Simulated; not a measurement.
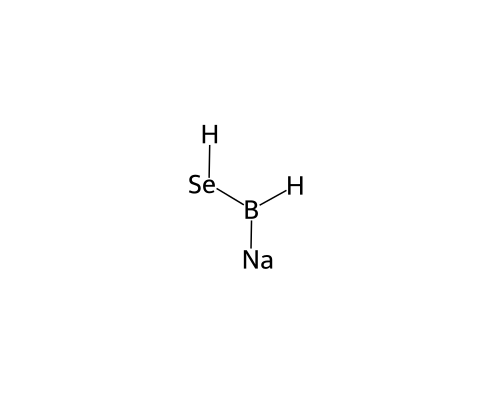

(Drawn from a calculation with the program.)

2D structure.

Give its SMILES.

[Na][BH][SeH]

What is the molecular formula?

BH2NaSe.

An optimisation with PBE0-D4/def2-TZVP gave a structure of which point group?

Cs.

Timing: the PBE0-D4/def2-TZVP relaxation behind this (5 atoms in its input) took 32 s (wall time) on 2 threads of Arm Neoverse N1. The host was shared, and the program was a development build.
